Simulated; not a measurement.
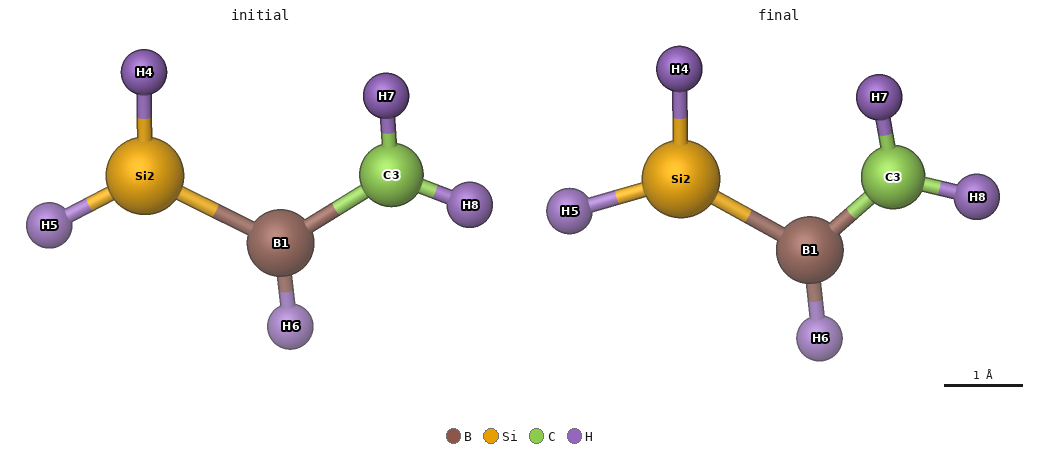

The structure of CH$_{5}$BSi before (left) and after (right) a relaxation, at one scale.

Style: ball-and-stick. Shown at a tilt.

Method: RKS PBE-D4/def2-SVP.

Input
```yaml
crystal:
  periodic: [false, false, false]
  atoms:
    - {symbol: B, position_ang: [0.381855, 0.352651, 0.441581]}
    - {symbol: Si, position_ang: [-0.747425, 1.094522, -0.987031]}
    - {symbol: C, position_ang: [0.455226, -1.355234, 0.648704]}
    - {symbol: H, position_ang: [-1.465414, 0.177527, -1.799443]}
    - {symbol: H, position_ang: [-0.874352, 2.486372, -1.238112]}
    - {symbol: H, position_ang: [1.004735, 1.003755, 1.156132]}
    - {symbol: H, position_ang: [-0.115459, -2.009944, -0.002447]}
    - {symbol: H, position_ang: [1.045776, -1.862448, 1.404179]}
basis:
  gaussian: {orbitals: def2-SVP}
hamiltonian: {xc: pbe, dispersion: d4}
relax: {f_tol: 0.03, max_steps: 250}
```

Command:
```bash
dft run in.yaml --threads 2 --pin off --events-out ev --progress --plain --max-ram 4352MiB
```

Q: Describe what moved and what it gained.

A: After 6 accepted moves (7 points after the start) the energy has fallen by 1.035 eV. Largest force component: 5 eV/Å at the start, 0.0088 eV/Å at the end. The line search rejected the trial step at point 4 of the run, counted from 0. H7 moves most after the best rigid fit: 0.33 Å. Largest moves by element: H 0.33 Å, C 0.23 Å, Si 0.22 Å, B 0.16 Å. Some distances before and after: B1–C3 1.722 → 1.484 Å, Si2–H4 1.420 → 1.509 Å, B1–H6 1.150 → 1.214 Å, B1–Si2 1.966 → 1.914 Å. Bond angles that change, for instance: Si2–B1–C3 119.1° → 106.7°, H4–Si2–H5 119.1° → 107.1°, C3–B1–H6 117.6° → 127.6°. The run took 9.5 s on 2 threads of Arm Neoverse V1, on a shared host.
